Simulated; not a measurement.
## AlBH2OF2 (charge +1): geometry relaxation

System: AlBH2OF2, charge +1, multiplicity 2.
Method: r2SCAN/def2-SVP, UKS.

The geometry comes from this level: PBE0-D4/def2-TZVP. Figures and captions count atoms from 1; the log counts them from 0 in places.

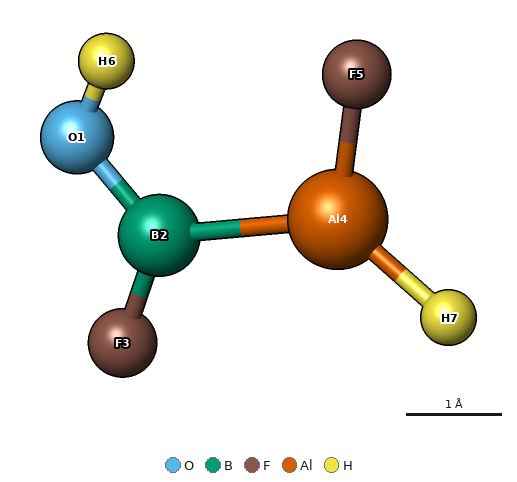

The input geometry (ball-and-stick view, seen at a tilt; atoms are numbered from 1 in the order of the input). Sticks mark near contacts. Bond lengths as drawn: Al–B 2.15 Å, Al–F 1.66 Å, Al–H 1.58 Å, B–F 1.33 Å, B–O 1.35 Å and H–O 0.96 Å.

Summary:

| quantity | value |
| --- | --- |
| outcome | converged |
| total energy | −542.742625 hartree |
| basis functions | 84 |
| largest force | 0.004 eV/Å |
| ⟨S²⟩ | 0.754 |
| SCF solution under orbital rotations | stable |
| hardware | 1 thread of Arm Neoverse V1, 24 GiB of memory available, shared host |
| wall time | 80 s |
| peak memory | 0.22 GiB |

Input file:
```yaml
crystal:
  periodic: [false, false, false]
  atoms:
    - {symbol: O, position_ang: [0.462300, -0.166500, 1.769000]}
    - {symbol: B, position_ang: [0.511800, -0.675600, 0.519100]}
    - {symbol: F, position_ang: [1.170800, -1.824800, 0.394500]}
    - {symbol: Al, position_ang: [-0.411500, 0.301600, -1.162100]}
    - {symbol: F, position_ang: [-1.152700, 1.713100, -0.697800]}
    - {symbol: H, position_ang: [-0.019900, 0.662300, 1.825000]}
    - {symbol: H, position_ang: [-0.499600, -0.078200, -2.693300]}
basis:
  gaussian:
    orbitals: def2-SVP
total_charge: 1
magnetization:
  spin_polarized: true
  initial_magnetization: 1
hamiltonian:
  xc: {name: r2SCAN}
relax: {}
```

Command:
```bash
dft run run.yaml --threads 1 --pin off --max-ram 3480MiB --events-out events.jsonl --progress --plain --runs-dir runs
```

The program's output:
```
The last accepted step is kept in runs//last_step.txt (removed where the run ends without a failure and the disk answers)
Functional definition: r2SCAN
  name "r2SCAN"
  parameter k0 = 0.174
  parameter k1 = 0.065
  parameter a1 = 4.9479
  exchange = r2scan_x(k0 = k0, k1 = k1, a1 = a1)
  correlation = r2scan_c
902 factors; their error is unknown
mean field evaluation 1: about -14749.6343 eV, gradient 7.1e1 eV
mean field evaluation 2: about -14562.4346 eV, gradient 2.0e2 eV
mean field evaluation 4: about -14760.6618 eV, gradient 4.1e1 eV
mean field evaluation 8: about -14768.1081 eV, gradient 3.5e-1 eV
mean field evaluation 16: about -14768.0704 eV, gradient 2.4e-3 eV
mean field -14768.07041822 eV, -542.7165777119 hartree, gradient 3.7e-5 eV, S^2 0.760159; 0 other end points of the search recorded, 0 dependent functions left out
the calculation of the forces begins
reference -14768.07043210 eV, -542.7165782220 hartree; 23, 22 occupied and 61, 62 virtual orbitals, 902 factors
relax step   1: F+E_penalty+E_count = -14768.07041822 eV  Δ(F+E_penalty+E_count) = +0.000e0 eV  max|allowed force component| = 3.267e0 eV/Å  Δτ_max = 0.0000 Å  (36 SCF iters, accepted)
these checks for a lower state are left out or cut short: starts, cluster_reference, orbital_swaps, neighbouring_geometries, increment
902 factors; their error is unknown
mean field -14768.47538765 eV, -542.7314600641 hartree, gradient 1.8e-5 eV, S^2 0.758147; 0 other end points of the search recorded, 0 dependent functions left out
the calculation of the forces begins
reference -14768.47540163 eV, -542.7314605779 hartree; 23, 22 occupied and 61, 62 virtual orbitals, 902 factors
relax step   2: F+E_penalty+E_count = -14768.47538765 eV  Δ(F+E_penalty+E_count) = -4.050e-1 eV  max|allowed force component| = 2.196e0 eV/Å  Δτ_max = 0.1244 Å  (43 SCF iters, accepted)
these checks for a lower state are left out or cut short: starts, cluster_reference, orbital_swaps, neighbouring_geometries, increment
902 factors; their error is unknown
mean field evaluation 32: about -14768.7803 eV, gradient 6.7e-1 eV
mean field -14768.75065756 eV, -542.7415760466 hartree, gradient 2.1e-5 eV, S^2 0.754568; 0 other end points of the search recorded, 0 dependent functions left out
the calculation of the forces begins
reference -14768.75067166 eV, -542.7415765648 hartree; 23, 22 occupied and 61, 62 virtual orbitals, 902 factors
relax step   3: F+E_penalty+E_count = -14768.75065756 eV  Δ(F+E_penalty+E_count) = -2.753e-1 eV  max|allowed force component| = 7.027e-1 eV/Å  Δτ_max = 0.1949 Å  (40 SCF iters, accepted)
these checks for a lower state are left out or cut short: starts, cluster_reference, orbital_swaps, neighbouring_geometries, increment
902 factors; their error is unknown
mean field -14768.76383744 eV, -542.7420603982 hartree, gradient 2.3e-5 eV, S^2 0.754326; 0 other end points of the search recorded, 0 dependent functions left out
the calculation of the forces begins
reference -14768.76385153 eV, -542.7420609160 hartree; 23, 22 occupied and 61, 62 virtual orbitals, 902 factors
relax step   4: F+E_penalty+E_count = -14768.76383744 eV  Δ(F+E_penalty+E_count) = -1.318e-2 eV  max|allowed force component| = 3.752e-1 eV/Å  Δτ_max = 0.1875 Å  (35 SCF iters, accepted)
these checks for a lower state are left out or cut short: starts, cluster_reference, orbital_swaps, neighbouring_geometries, increment
902 factors; their error is unknown
mean field -14768.77413269 eV, -542.7424387418 hartree, gradient 2.7e-5 eV, S^2 0.754381; 0 other end points of the search recorded, 0 dependent functions left out
the calculation of the forces begins
reference -14768.77414677 eV, -542.7424392592 hartree; 23, 22 occupied and 61, 62 virtual orbitals, 902 factors
relax step   5: F+E_penalty+E_count = -14768.77413269 eV  Δ(F+E_penalty+E_count) = -1.030e-2 eV  max|allowed force component| = 3.095e-1 eV/Å  Δτ_max = 0.0584 Å  (35 SCF iters, accepted)
these checks for a lower state are left out or cut short: starts, cluster_reference, orbital_swaps, neighbouring_geometries, increment
902 factors; their error is unknown
mean field -14768.77767698 eV, -542.7425689918 hartree, gradient 1.9e-5 eV, S^2 0.754355; 0 other end points of the search recorded, 0 dependent functions left out
the calculation of the forces begins
reference -14768.77769107 eV, -542.7425695096 hartree; 23, 22 occupied and 61, 62 virtual orbitals, 902 factors
relax step   6: F+E_penalty+E_count = -14768.77767698 eV  Δ(F+E_penalty+E_count) = -3.544e-3 eV  max|allowed force component| = 1.907e-1 eV/Å  Δτ_max = 0.0230 Å  (37 SCF iters, accepted)
these checks for a lower state are left out or cut short: starts, cluster_reference, orbital_swaps, neighbouring_geometries, increment
902 factors; their error is unknown
mean field evaluation 64: about -14768.7790 eV, gradient 2.3e-4 eV
mean field -14768.77903216 eV, -542.7426187939 hartree, gradient 1.8e-5 eV, S^2 0.754308; 0 other end points of the search recorded, 0 dependent functions left out
the calculation of the forces begins
reference -14768.77904627 eV, -542.7426193123 hartree; 23, 22 occupied and 61, 62 virtual orbitals, 902 factors
relax step   7: F+E_penalty+E_count = -14768.77903216 eV  Δ(F+E_penalty+E_count) = -1.355e-3 eV  max|allowed force component| = 4.493e-2 eV/Å  Δτ_max = 0.0160 Å  (36 SCF iters, accepted)
these checks for a lower state are left out or cut short: starts, cluster_reference, orbital_swaps, neighbouring_geometries, increment
902 factors; their error is unknown
mean field -14768.77918790 eV, -542.7426245174 hartree, gradient 1.8e-5 eV, S^2 0.754297; 0 other end points of the search recorded, 0 dependent functions left out
the calculation of the forces begins
reference -14768.77920201 eV, -542.7426250358 hartree; 23, 22 occupied and 61, 62 virtual orbitals, 902 factors
relax step   8: F+E_penalty+E_count = -14768.77918790 eV  Δ(F+E_penalty+E_count) = -1.557e-4 eV  max|allowed force component| = 3.833e-3 eV/Å  Δτ_max = 0.0065 Å  (36 SCF iters, accepted)
```

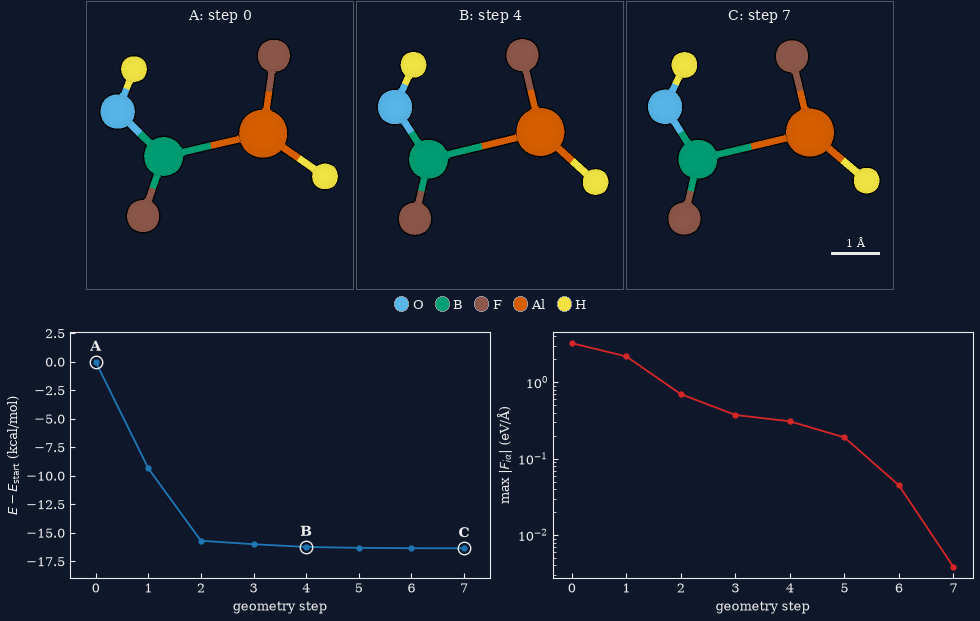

Frames of the relaxation (ball-and-stick view, seen on its broad side) above the curves, on which the letters mark them (the first geometry is step 0 here and step 1 in the log).

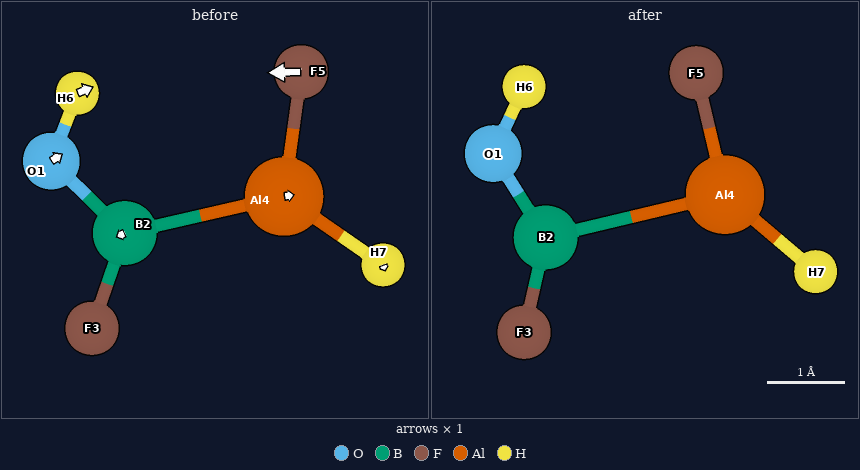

Before (left) and after (right) the relaxation, at one scale (ball-and-stick view, seen on its broad side). The white arrows give the displacements, at true length. F5 moves most after the best rigid fit: 0.46 Å. By element the largest moves are F 0.46 Å, H 0.24 Å, O 0.19 Å, Al 0.15 Å, B 0.13 Å. Distances before and after: B2–Al4 2.153 → 2.428 Å, O1–B2 1.351 → 1.301 Å, B2–F3 1.331 → 1.285 Å, Al4–H7 1.580 → 1.562 Å. Among the angles that change: F5–Al4–H7 116.8° → 143.5°, B2–Al4–F5 111.0° → 90.5°, O1–B2–F3 115.5° → 135.3°. After 7 geometry steps the energy has fallen by 16.3 kcal/mol. The largest force component goes from 3.3 to 0.0038 eV/Å. (Atoms are counted from 1 in the order of the input.)

```
902 factors; their error is unknown
mean field -14768.77918790 eV, -542.7426245174 hartree, gradient 1.9e-5 eV, S^2 0.754297; 1 other end points of the search recorded, 0 dependent functions left out
the calculation of the forces begins
reference -14768.77920201 eV, -542.7426250358 hartree; 23, 22 occupied and 61, 62 virtual orbitals, 902 factors
Total energy: -14768.77920201 eV, -542.7426250358 hartree
Atom 0 at     0.366759    -0.041304     1.669712 Å, force     0.000592    -0.003833    -0.002128 eV/Å
Atom 1 at     0.576760    -0.756110     0.603458 Å, force     0.001128     0.000628     0.002867 eV/Å
Atom 2 at     1.183503    -1.859728     0.349555 Å, force    -0.001184     0.001158     0.000128 eV/Å
Atom 3 at    -0.470038     0.360638    -1.281584 Å, force     0.000477    -0.002314    -0.001457 eV/Å
Atom 4 at    -0.987058     1.576658    -0.291155 Å, force    -0.000881     0.000650     0.001513 eV/Å
Atom 5 at    -0.132489     0.794759     1.664057 Å, force    -0.000156     0.002832    -0.000240 eV/Å
Atom 6 at    -0.476236    -0.143013    -2.759642 Å, force     0.000025     0.000878    -0.000684 eV/Å
Dipole moment:    -0.158454     0.085354    -0.519361 e Å
```

Trajectory as extended XYZ (Å, eV, eV/Å), 8 frames, from step=1 to step=8:
```
7
Properties=species:S:1:pos:R:3:forces:R:3 step=1 energy=-14768.07042
O     0.4623   -0.1665    1.7690   -0.5155   0.1538  -2.0874
B     0.5118   -0.6756    0.5191    2.2327  -2.6378   3.2668
F     1.1708   -1.8248    0.3945   -0.9347   1.2171  -1.0364
Al   -0.4115    0.3016   -1.1621   -1.0205   1.4184  -0.8851
F    -1.1527    1.7131   -0.6978    0.3474  -0.5088   0.2276
H    -0.0199    0.6623    1.8250   -0.3177   0.7781   0.7142
H    -0.4996   -0.0782   -2.6933    0.2083  -0.4208  -0.1997
7
Properties=species:S:1:pos:R:3:forces:R:3 step=2 energy=-14768.47539
O     0.4425   -0.1373    1.7575   -0.4725   0.2385  -1.6298
B     0.5307   -0.6985    0.5461    1.3378  -1.4986   2.1957
F     1.1631   -1.8306    0.3423   -0.6490   0.9018  -0.5522
Al   -0.4399    0.3360   -1.2047   -0.7167   0.9288  -0.8045
F    -1.1284    1.7121   -0.5758    0.3548  -0.5806   0.0481
H    -0.0441    0.7028    1.8199   -0.0025   0.1429   0.4068
H    -0.4627   -0.1526   -2.7307    0.1481  -0.1327   0.3359
7
Properties=species:S:1:pos:R:3:forces:R:3 step=3 energy=-14768.75066
O     0.4076   -0.0928    1.7151   -0.1884   0.3449   0.0804
B     0.5558   -0.7253    0.5907   -0.0852   0.1601   0.0559
F     1.1415   -1.8171    0.2752    0.1828  -0.3783  -0.2096
Al   -0.4908    0.3873   -1.2990   -0.2658   0.6036   0.4381
F    -1.0679    1.6730   -0.3947    0.3268  -0.7027  -0.4326
H    -0.0760    0.7491    1.7980    0.0537  -0.0784   0.0335
H    -0.4090   -0.2422   -2.7308   -0.0239   0.0508   0.0343
7
Properties=species:S:1:pos:R:3:forces:R:3 step=4 energy=-14768.76384
O     0.3719   -0.0411    1.6852    0.0582  -0.1996  -0.2964
B     0.5531   -0.7237    0.5852    0.0587   0.0341   0.3611
F     1.1508   -1.8291    0.2978   -0.0487   0.0937   0.0430
Al   -0.4731    0.3604   -1.3050   -0.1230   0.2805   0.2611
F    -0.9818    1.5629   -0.2698    0.0833  -0.2607  -0.3752
H    -0.1170    0.7997    1.7318    0.0045  -0.0384  -0.0800
H    -0.4428   -0.1972   -2.7708   -0.0329   0.0903   0.0863
7
Properties=species:S:1:pos:R:3:forces:R:3 step=5 energy=-14768.77413
O     0.3700   -0.0459    1.6685    0.0157  -0.0638  -0.1151
B     0.5724   -0.7522    0.5917    0.0900  -0.1211   0.1184
F     1.1802   -1.8609    0.3371   -0.1262   0.2217   0.0185
Al   -0.4799    0.3718   -1.2844   -0.0876   0.2396   0.2265
F    -1.0010    1.5986   -0.2888    0.1268  -0.3095  -0.2576
H    -0.1257    0.7923    1.6819    0.0045  -0.0131  -0.0241
H    -0.4547   -0.1718   -2.7517   -0.0232   0.0461   0.0334
7
Properties=species:S:1:pos:R:3:forces:R:3 step=6 energy=-14768.77768
O     0.3705   -0.0436    1.6682   -0.0207   0.0290  -0.0118
B     0.5736   -0.7546    0.5979    0.0713  -0.0949   0.0310
F     1.1801   -1.8618    0.3476   -0.0612   0.0948  -0.0099
Al   -0.4709    0.3654   -1.2831   -0.0802   0.1592   0.1321
F    -0.9999    1.5849   -0.2905    0.0886  -0.1907  -0.1505
H    -0.1259    0.7946    1.6721    0.0057  -0.0161  -0.0073
H    -0.4664   -0.1530   -2.7578   -0.0035   0.0188   0.0163
7
Properties=species:S:1:pos:R:3:forces:R:3 step=7 energy=-14768.77903
O     0.3641   -0.0430    1.6698    0.0153  -0.0183  -0.0063
B     0.5793   -0.7543    0.6020   -0.0329   0.0193   0.0083
F     1.1831   -1.8585    0.3455    0.0167  -0.0112   0.0043
Al   -0.4722    0.3623   -1.2796    0.0285  -0.0442  -0.0449
F    -0.9846    1.5801   -0.2917   -0.0213   0.0377   0.0297
H    -0.1339    0.7936    1.6645   -0.0007   0.0087  -0.0003
H    -0.4746   -0.1483   -2.7561   -0.0055   0.0080   0.0093
7
Properties=species:S:1:pos:R:3:forces:R:3 step=8 energy=-14768.77919
O     0.3668   -0.0413    1.6697    0.0006  -0.0038  -0.0021
B     0.5768   -0.7561    0.6035    0.0011   0.0006   0.0029
F     1.1835   -1.8597    0.3496   -0.0012   0.0012   0.0001
Al   -0.4700    0.3606   -1.2816    0.0005  -0.0023  -0.0015
F    -0.9871    1.5767   -0.2912   -0.0009   0.0006   0.0015
H    -0.1325    0.7948    1.6641   -0.0002   0.0028  -0.0002
H    -0.4762   -0.1430   -2.7596    0.0000   0.0009  -0.0007
```

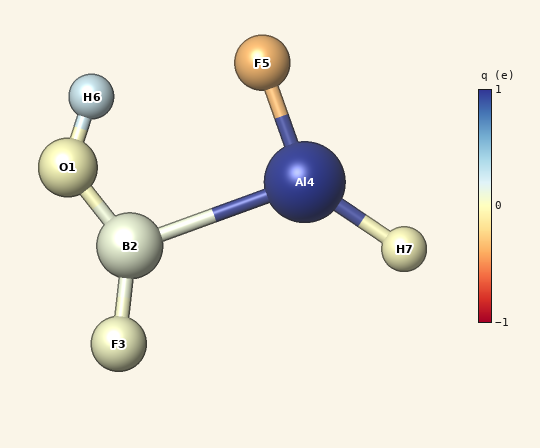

Mulliken charges, as the colour of each atom (ball-and-stick view, seen on its broad side; atoms are numbered from 1 in the order of the input). By element: O −0.01, B +0.10, F −0.35 to +0.03, Al +0.96 and H −0.01 to +0.28 e.
